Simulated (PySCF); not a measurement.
Input

```
{"job": {"kind": "uv", "xc": "B3LYP", "basis": "def2-SVPD", "nstates": 8, "ntriplets": 3}, "charge": 0, "multiplicity": 1}
C     -3.421319     0.701438    -1.873622
C     -2.936855     0.276052    -0.858961
Si    -2.187275    -0.375836     0.702234
C     -0.316343    -0.183080     0.567270
C      0.345417     0.331425    -0.465960
Si     2.221926     0.489669    -0.533896
P      2.980123    -0.305638     1.422728
H     -3.847203     1.072918    -2.761680
H     -2.541278    -1.793655     0.844123
H     -2.685843     0.417488     1.833634
H      0.268771    -0.526610     1.418827
H     -0.218855     0.678401    -1.323630
H      2.800446    -0.345305    -1.594317
H      2.602833     1.889423    -0.777195
H      2.650200     0.820426     2.156109
H      4.277656     0.129311     1.232926
```

Command:

```sh
OMP_NUM_THREADS=1 python probes_run.py task.json out
```

Geometry: GFN2-xTB.

Computed with PySCF, B3LYP/def2-SVPD, SCF density, gas phase.

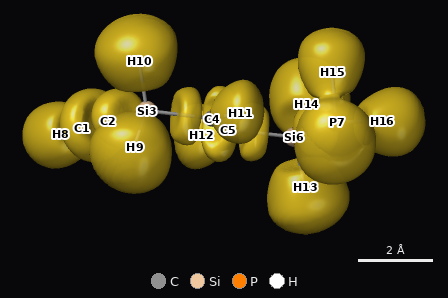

C4H9PSi2 (SMILES C#C[SiH2]/C=C/[SiH2]P). Isosurface of the ELF at 0.75 (yellow), seen from one side. Only the valence region is drawn (cores and ρ < 0.01 e/Å³ removed).

**What do the ELF domains correspond to?**

The surface consists of two regions between bonded C–C atoms (shared pairs), three regions between bonded C–Si atoms (shared pairs), seven regions around hydrogen nuclei and one joined region spread over several atoms (H, P), in which their bonds and any lone pairs are merged.

Values along some short contacts:
C–C (1.20 Å): the ELF peaks at about 0.85 between the atoms (a short, multiple covalent bond). C–Si (1.85 Å): the ELF peaks at about 0.95 between the atoms, as expected for localised, covalent bonding.

Run time: the TDDFT B3LYP/def2-SVPD run behind this (16 atoms in its input) needed 52 s of wall time on one thread of Arm Neoverse V2, with a peak memory of 0.84 GiB. The host was shared with other jobs.
